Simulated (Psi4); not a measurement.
Field calculation, with input and output: OF2

System: OF2 (oxygen difluoride), SMILES FOF.
Method: LDA0/STO-6G, RKS, in an applied electric field (Psi4 1.11).

The geometry comes from this level: GFN2-xTB.

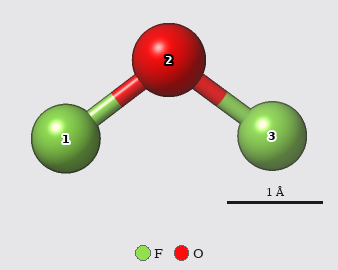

Fig. 1: The structure as given in the input (ball-and-stick view, seen at a tilt; atoms are numbered from 1 in the order of the input).

### Input (job.inp)
```
memory 1.6 GB

molecule geom {
  F
  O 1 1.365612
  F 2 1.366365 1 105.97586
  units angstrom
  symmetry c1
  no_reorient
  no_com
}

set {
  reference      rks
  perturb_h      true
  perturb_with   dipole
  perturb_dipole [0.002, 0.0, 0.0]
  basis_guess    STO-3G
  level_shift    0.5
  df_basis_scf   cc-pvdz-jkfit
  maxiter        80
}

energy('lda0/STO-6G')
```

Run on 1 thread of Intel Xeon @ 2.90GHz (Ice Lake), 64 GiB of memory available, shared host.

Command:
```bash
psi4 job.inp job.out -n 1
```

### The program's output
```
Psi4 1.11 release

  //>>>>>>>>>>>>>>>>>>>>>>>>>>>>>>>>>>>//
  //      Guess SCF, STO-3G Basis      //
  //<<<<<<<<<<<<<<<<<<<<<<<<<<<<<<<<<<<//

   => Loading Basis Set <=

    Name: STO-3G
    Role: ORBITAL
    Keyword: BASIS

         ---------------------------------------------------------
                           SCF Castup computation
         ---------------------------------------------------------
                                   SCF
                              RKS Reference
                        1 Threads,   1525 MiB Core
         ---------------------------------------------------------

  ==> Geometry <==

    Molecular point group: c1
    Full point group: Cs

    Geometry (in Angstrom), charge = 0, multiplicity = 1:

       Center              X                  Y                   Z               Mass
    ------------   -----------------  -----------------  -----------------  -----------------
         F           -0.462222115932     1.017414926529     0.000000000000    18.998403162730
         O           -0.462222115932    -0.348197073471     0.000000000000    15.994914619570
         F            0.851370783653    -0.724264896327     0.000000000000    18.998403162730

  Running in c1 symmetry.

  Rotational constants: A =      2.21479  B =      0.37290  C =      0.31917 [cm^-1]
  Rotational constants: A =  66397.62715  B =  11179.35253  C =   9568.33437 [MHz]
  Nuclear repulsion =   75.432657613310738

  Charge       = 0
  Multiplicity = 1
  Electrons    = 26
  Nalpha       = 13
  Nbeta        = 13

  ==> Algorithm <==

  SCF Algorithm Type is DF.
  DIIS enabled.
  MOM disabled.
  Fractional occupation disabled.
  Guess Type is SAD.
  Energy threshold   = 1.00e-06
  Density threshold  = 1.00e-06
  Integral threshold = 1.00e-12

  ==> Primary Basis <==

  Basis Set: STO-3G
    Blend: STO-3G
    Number of shells: 9
    Number of basis functions: 15
    Number of Cartesian functions: 15
    Spherical Harmonics?: true
    Max angular momentum: 1

  ==> DFT Potential <==

   => LibXC <=

    Version 7.1.2

   => Composite Functional: LDA0 <=

    LDA0 Exchange-Correlation Functional

    Deriv               =              1
    GGA                 =          FALSE
    Meta                =          FALSE

    Exchange Hybrid     =           TRUE
    MP2 Hybrid          =          FALSE

   => Exchange Functionals <=

    0.7500   Slater exchange

   => Exact (HF) Exchange <=

    0.2500               HF

   => Correlation Functionals <=

   => LibXC Density Thresholds  <==

    XC_HYB_LDA_XC_LDA0:  1.00E-15

   => Molecular Quadrature <=

    Radial Scheme          =       TREUTLER
    Pruning Scheme         =           NONE
    Nuclear Scheme         =       TREUTLER

    Blocking Scheme        =         OCTREE
    BS radius alpha        =              1
    Pruning alpha          =              1
    Radial Points          =             75
    Spherical Points       =            302
    Total Points           =          62298
    Total Blocks           =            525
    Max Points             =            256
    Max Functions          =             15
    Weights Tolerance      =       1.00E-15

   => Loading Basis Set <=

    Name: (STO-3G AUX)
    Role: JKFIT
    Keyword: DF_BASIS_SCF

  ==> Integral Setup <==

  DFHelper Memory: AOs need 0.001 GiB; user supplied 1.112 GiB.
  SCF_SUBTYPE=INCORE selected. In-core MEM_DF algorithm will be used.
  Using in-core AOs.

  ==> MemDFJK: Density-Fitted J/K Matrices <==

    J tasked:                   Yes
    K tasked:                   Yes
    wK tasked:                   No
    Memory [MiB]:              1138
    Algorithm:                 Core
    Schwarz Cutoff:           1E-12
    Mask sparsity (%):       0.8889
    Fitting Condition:        1E-10

   => Auxiliary Basis Set <=

  Basis Set: (STO-3G AUX)
    Blend: DEF2-UNIVERSAL-JKFIT
    Number of shells: 75
    Number of basis functions: 231
    Number of Cartesian functions: 279
    Spherical Harmonics?: true
    Max angular momentum: 4

  Cached 100.0% of DFT collocation blocks in 0.006 [GiB].

  Perturbing V by 0.002000 mu(x).
  Minimum eigenvalue in the overlap matrix is 5.0230248941E-01.
  Reciprocal condition number of the overlap matrix is 3.2415634340E-01.
    Using symmetric orthogonalization.

  ==> Pre-Iterations <==

  SCF Guess: Superposition of Atomic Densities via on-the-fly atomic UHF (no occupation information).

   -------------------------
    Irrep   Nso     Nmo
   -------------------------
     A         15      15
   -------------------------
    Total      15      15
   -------------------------

  ==> Iterations <==

                           Total Energy        Delta E     RMS |[F,P]|

   @DF-RKS iter SAD:  -268.30613727429437   -2.68306e+02   0.00000e+00
   @DF-RKS iter   1:  -269.15362338464223   -8.47486e-01   1.31118e-02 ADIIS/DIIS/SHIFT
   @DF-RKS iter   2:  -269.17835787295195   -2.47345e-02   4.13485e-03 ADIIS/DIIS
   @DF-RKS iter   3:  -269.18044622624052   -2.08835e-03   1.98457e-03 ADIIS/DIIS
   @DF-RKS iter   4:  -269.18099600910762   -5.49783e-04   5.80844e-05 DIIS
   @DF-RKS iter   5:  -269.18099634574878   -3.36641e-07   3.51311e-05 DIIS
   @DF-RKS iter   6:  -269.18099659512791   -2.49379e-07   2.58525e-06 DIIS
   @DF-RKS iter   7:  -269.18099659660788   -1.47998e-09   1.56567e-07 DIIS
  Energy and wave function converged.

  ==> Post-Iterations <==

   Electrons on quadrature grid:
      Ntotal   =   26.0000283576 ; deviation = 2.836e-05

    Orbital Energies [Eh]
    ---------------------

    Doubly Occupied:

       1A    -24.367645     2A    -24.367191     3A    -18.969071
       4A     -1.251256     5A     -1.115819     6A     -0.797794
       7A     -0.460985     8A     -0.398569     9A     -0.374225
      10A     -0.259356    11A     -0.244691    12A     -0.238099
      13A     -0.136193

    Virtual:

      14A      0.171293    15A      0.218636

    Final Occupation by Irrep:
              A
    DOCC [    13 ]
    NA   [    13 ]
    NB   [    13 ]

  @DF-RKS Final Energy:  -269.18099659660788

   => Energetics <=

    Nuclear Repulsion Energy =             75.4326576133107380
    One-Electron Energy =                -529.0883880759417934
    Two-Electron Energy =                 205.2749081784947975
    DFT Exchange-Correlation Energy =     -20.8001743124716647
    Empirical Dispersion Energy =           0.0000000000000000
    VV10 Nonlocal Energy =                  0.0000000000000000
    Total Energy =                       -269.1809965966078835

Computation Completed

  //>>>>>>>>>>>>>>>>>>>>>>>>>>>>>>>>>>>//
  //                LDA0               //
  //<<<<<<<<<<<<<<<<<<<<<<<<<<<<<<<<<<<//

   => Loading Basis Set <=

    Name: STO-6G
    Role: ORBITAL
    Keyword: BASIS

         ---------------------------------------------------------
                                   SCF
                              RKS Reference
                        1 Threads,   1525 MiB Core
         ---------------------------------------------------------

  ==> Geometry <==

    Molecular point group: c1
    Full point group: Cs

    Geometry (in Angstrom), charge = 0, multiplicity = 1:

       Center              X                  Y                   Z               Mass
    ------------   -----------------  -----------------  -----------------  -----------------
         F           -0.462222115932     1.017414926529     0.000000000000    18.998403162730
         O           -0.462222115932    -0.348197073471     0.000000000000    15.994914619570
         F            0.851370783653    -0.724264896327     0.000000000000    18.998403162730

  Running in c1 symmetry.

  Rotational constants: A =      2.21479  B =      0.37290  C =      0.31917 [cm^-1]
  Rotational constants: A =  66397.62715  B =  11179.35253  C =   9568.33437 [MHz]
  Nuclear repulsion =   75.432657613310738

  Charge       = 0
  Multiplicity = 1
  Electrons    = 26
  Nalpha       = 13
  Nbeta        = 13

  ==> Algorithm <==

  SCF Algorithm Type is DF.
  DIIS enabled.
  MOM disabled.
  Fractional occupation disabled.
  Guess Type is SAD.
  Energy threshold   = 1.00e-06
  Density threshold  = 1.00e-06
  Integral threshold = 1.00e-12

  ==> Primary Basis <==

  Basis Set: STO-6G
    Blend: STO-6G
    Number of shells: 9
    Number of basis functions: 15
    Number of Cartesian functions: 15
    Spherical Harmonics?: true
    Max angular momentum: 1

  ==> DFT Potential <==

   => LibXC <=

    Version 7.1.2

   => Composite Functional: LDA0 <=

    LDA0 Exchange-Correlation Functional

    Deriv               =              1
    GGA                 =          FALSE
    Meta                =          FALSE

    Exchange Hybrid     =           TRUE
    MP2 Hybrid          =          FALSE

   => Exchange Functionals <=

    0.7500   Slater exchange

   => Exact (HF) Exchange <=

    0.2500               HF

   => Correlation Functionals <=

   => LibXC Density Thresholds  <==

    XC_HYB_LDA_XC_LDA0:  1.00E-15

   => Molecular Quadrature <=

    Radial Scheme          =       TREUTLER
    Pruning Scheme         =           NONE
    Nuclear Scheme         =       TREUTLER

    Blocking Scheme        =         OCTREE
    BS radius alpha        =              1
    Pruning alpha          =              1
    Radial Points          =             75
    Spherical Points       =            302
    Total Points           =          63979
    Total Blocks           =            537
    Max Points             =            256
    Max Functions          =             15
    Weights Tolerance      =       1.00E-15

   => Loading Basis Set <=

    Name: CC-PVDZ-JKFIT
    Role: JKFIT
    Keyword: DF_BASIS_SCF

  Computing basis projection from STO-3G to STO-6G

  ==> Integral Setup <==

  DFHelper Memory: AOs need 0.001 GiB; user supplied 1.111 GiB.
  SCF_SUBTYPE=INCORE selected. In-core MEM_DF algorithm will be used.
  Using in-core AOs.

  ==> MemDFJK: Density-Fitted J/K Matrices <==

    J tasked:                   Yes
    K tasked:                   Yes
    wK tasked:                   No
    Memory [MiB]:              1137
    Algorithm:                 Core
    Schwarz Cutoff:           1E-12
    Mask sparsity (%):       0.8889
    Fitting Condition:        1E-10

   => Auxiliary Basis Set <=

  Basis Set: CC-PVDZ-JKFIT
    Blend: CC-PVDZ-JKFIT
    Number of shells: 72
    Number of basis functions: 210
    Number of Cartesian functions: 243
    Spherical Harmonics?: true
    Max angular momentum: 3

  Cached 100.0% of DFT collocation blocks in 0.006 [GiB].

  Perturbing V by 0.002000 mu(x).
  Minimum eigenvalue in the overlap matrix is 5.0653985604E-01.
  Reciprocal condition number of the overlap matrix is 3.2686639057E-01.
    Using symmetric orthogonalization.

  ==> Pre-Iterations <==

  SCF Guess: Orbitals guess was supplied from a previous computation.

   -------------------------
    Irrep   Nso     Nmo
   -------------------------
     A         15      15
   -------------------------
    Total      15      15
   -------------------------

  ==> Iterations <==

                           Total Energy        Delta E     RMS |[F,P]|

   @DF-RKS iter   0:  -271.74047172663188   -2.71740e+02   2.93964e-03
   @DF-RKS iter   1:  -271.74059790688273   -1.26180e-04   3.56838e-04 ADIIS/DIIS
   @DF-RKS iter   2:  -271.74058067703390    1.72298e-05   4.96552e-04 ADIIS/DIIS
   @DF-RKS iter   3:  -271.74061559646992   -3.49194e-05   7.85177e-06 DIIS
   @DF-RKS iter   4:  -271.74061560744343   -1.09735e-08   8.48176e-07 DIIS
  Energy and wave function converged.

  ==> Post-Iterations <==

   Electrons on quadrature grid:
      Ntotal   =   25.9999975736 ; deviation = -2.426e-06

    Orbital Energies [Eh]
    ---------------------

    Doubly Occupied:

       1A    -24.699662     2A    -24.699143     3A    -19.231654
       4A     -1.262605     5A     -1.130751     6A     -0.814784
       7A     -0.470197     8A     -0.408115     9A     -0.383394
      10A     -0.269840    11A     -0.256066    12A     -0.249721
      13A     -0.148231

    Virtual:

      14A      0.152055    15A      0.198982

    Final Occupation by Irrep:
              A
    DOCC [    13 ]
    NA   [    13 ]
    NB   [    13 ]

  @DF-RKS Final Energy:  -271.74061560744343

   => Energetics <=

    Nuclear Repulsion Energy =             75.4326576133107380
    One-Electron Energy =                -532.0615683771668500
    Two-Electron Energy =                 205.7771822332119029
    DFT Exchange-Correlation Energy =     -20.8888870767992678
    Empirical Dispersion Energy =           0.0000000000000000
    VV10 Nonlocal Energy =                  0.0000000000000000
    Total Energy =                       -271.7406156074434307

Computation Completed

Properties will be evaluated at   0.000000,   0.000000,   0.000000 [a0]

Properties computed using the SCF density matrix

 Multipole Moments:

 ------------------------------------------------------------------------------------
     Multipole            Electronic (a.u.)      Nuclear  (a.u.)        Total (a.u.)
 ------------------------------------------------------------------------------------

 L = 1.  Multiply by 2.5417464519 to convert [e a0] to [Debye]
 Dipole X            :          0.4308746           -0.3693260            0.0615486
 Dipole Y            :          0.3391566           -0.2782174            0.0609392
 Dipole Z            :          0.0000000            0.0000000            0.0000000
 Magnitude           :                                                    0.0866130

 ------------------------------------------------------------------------------------

	total time  =          1 seconds =       0.02 minutes

    Psi4 run time: 0:00:01.60
```

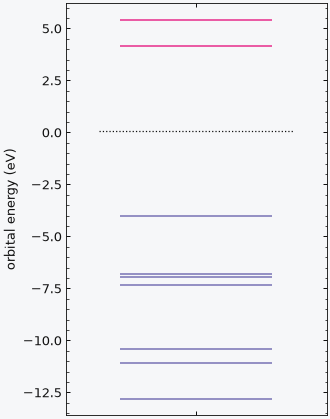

Fig. 2: Orbital energies near the frontier; the dotted line parts filled from empty levels, and levels within 0.02 eV of each other stand side by side. Highest filled −4.03 eV, lowest empty 4.14 eV, 8.17 eV apart.

### Key numbers

- outcome: converged
- total energy: −271.740616 hartree
- basis functions: 15
- HOMO: −4.03 eV
- LUMO: 4.14 eV
- dipole moment: 0.22 D
- wall time: 2.8 s
- peak memory: 0.21 GiB

### Notes

Settings noted for this run: basis_guess set to STO-3G; level_shift set to 0.5; df_basis_scf set to cc-pvdz-jkfit.
